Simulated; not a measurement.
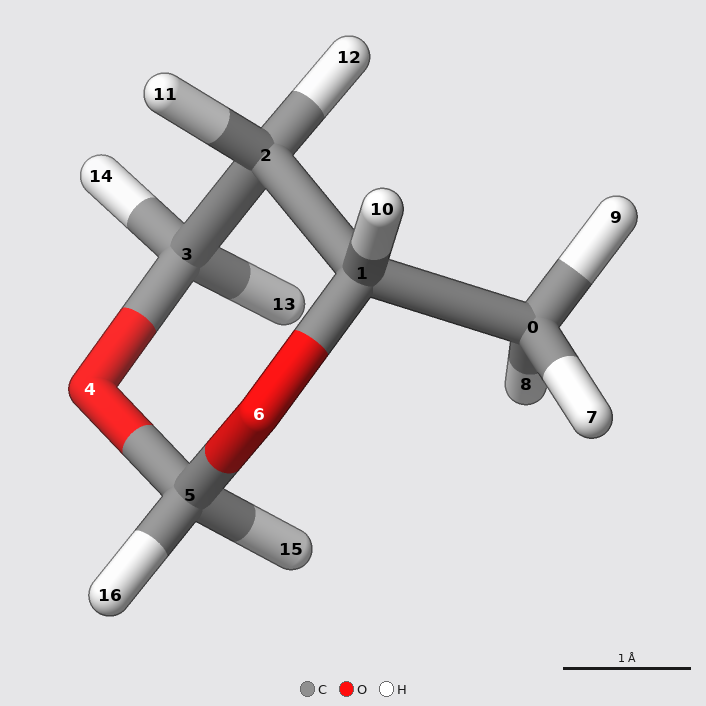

Starting geometry of the run. Atoms are numbered from 0, in the order of the input.

The calculation was set up as follows.

```yaml
crystal:
  periodic: [false, false, false]
  atoms:
    - {symbol: C, position_ang: [0.210668, -1.632854, -0.724294]}
    - {symbol: C, position_ang: [0.886813, -0.297255, -0.462855]}
    - {symbol: C, position_ang: [0.070822, 0.907211, -0.926598]}
    - {symbol: C, position_ang: [-1.043321, 1.204179, 0.059558]}
    - {symbol: O, position_ang: [-0.515412, 1.328174, 1.364576]}
    - {symbol: C, position_ang: [0.148025, 0.156896, 1.730060]}
    - {symbol: O, position_ang: [1.237066, -0.132750, 0.909828]}
    - {symbol: H, position_ang: [0.810252, -2.442442, -0.304434]}
    - {symbol: H, position_ang: [-0.791438, -1.692996, -0.295704]}
    - {symbol: H, position_ang: [0.119149, -1.796030, -1.800783]}
    - {symbol: H, position_ang: [1.848304, -0.296597, -0.982783]}
    - {symbol: H, position_ang: [0.727825, 1.779141, -0.980303]}
    - {symbol: H, position_ang: [-0.337398, 0.729875, -1.925737]}
    - {symbol: H, position_ang: [-1.807027, 0.411263, 0.045431]}
    - {symbol: H, position_ang: [-1.538990, 2.147884, -0.172452]}
    - {symbol: H, position_ang: [-0.569435, -0.682039, 1.732760]}
    - {symbol: H, position_ang: [0.544075, 0.308319, 2.733749]}
basis:
  gaussian: {orbitals: def2-SVP}
hamiltonian: {xc: {name: PBE}, dispersion: d3bj}
md: {timestep: 0.5 fs, n_steps: 20, ensemble: nvt_langevin, temperature: 1000, initial_velocities: maxwell_boltzmann, friction: 0.01, seed: 405}
```

It was started with:

```sh
dft run in.yaml --threads 2 --pin off --events-out ev --progress --plain --max-ram 32768MiB --backend cpu
```

Result (its end):

```
mean field -9421.54660462 eV, -346.2354515661 hartree, gradient 2.4e-5 eV, S^2 0.000000; 1 other end points of the search recorded, 0 dependent functions left out
the calculation of the forces begins
reference -9421.54663856 eV, -346.2354528133 hartree; 28, 28 occupied and 120, 120 virtual orbitals, 1656 factors
md step    20: t =    10.00 fs  T =   540.2 K  F+E_penalty+E_count = -9421.94893515 eV  E_kin = 1.187039 eV  (31 SCF iters)
Total energy: -9421.94896909 eV, -346.2502381878 hartree
Atom 0 at     0.180387    -1.577849    -0.689140 Å, force     1.912330     1.506328    -3.683673 eV/Å
Atom 1 at     0.905694    -0.227481    -0.403636 Å, force     2.117236    -1.860661    -3.928252 eV/Å
Atom 2 at     0.169682     0.918211    -0.962171 Å, force    -2.354704     1.981328     1.193256 eV/Å
Atom 3 at    -0.985332     1.140361     0.034025 Å, force    -0.578038     1.432079     0.087623 eV/Å
Atom 4 at    -0.551135     1.296125     1.363131 Å, force    -0.286939    -0.371623     0.209205 eV/Å
Atom 5 at     0.167480     0.134971     1.747973 Å, force    -0.517143     2.342301    -1.208082 eV/Å
Atom 6 at     1.182637    -0.091172     0.879014 Å, force     2.302304    -0.575268     2.636489 eV/Å
Atom 7 at     0.623692    -2.392530    -0.199292 Å, force     0.757660    -1.549542     1.292381 eV/Å
Atom 8 at    -0.865759    -1.575586    -0.668272 Å, force    -2.309280     0.116361     0.884193 eV/Å
Atom 9 at     0.314689    -1.784644    -1.809350 Å, force     0.204588     0.059199     0.864157 eV/Å
Atom 10 at     1.973608    -0.198267    -0.917799 Å, force    -1.539124    -0.627166     0.531213 eV/Å
Atom 11 at     0.629713     1.931414    -0.996364 Å, force     0.652192    -0.612360    -0.716209 eV/Å
Atom 12 at    -0.434028     0.551091    -1.778410 Å, force     0.278107     0.418970    -1.671388 eV/Å
Atom 13 at    -1.618728     0.281093    -0.165159 Å, force    -1.023412    -0.870126     0.675225 eV/Å
Atom 14 at    -1.636124     2.044000    -0.111274 Å, force     0.427227    -0.270530    -0.564726 eV/Å
Atom 15 at    -0.527859    -0.642533     1.965326 Å, force    -0.951924    -1.737843     0.017178 eV/Å
Atom 16 at     0.740941     0.437206     2.545653 Å, force     0.908920     0.618551     3.381410 eV/Å
Dipole moment:    -0.138700    -0.204893    -0.213914 e Å
```

Self-consistency was reached.

The calculation behind this (17 atoms in its input) took 56 s of wall time on 2 threads of AMD EPYC 7R13. The host was shared, and the program was a development build.
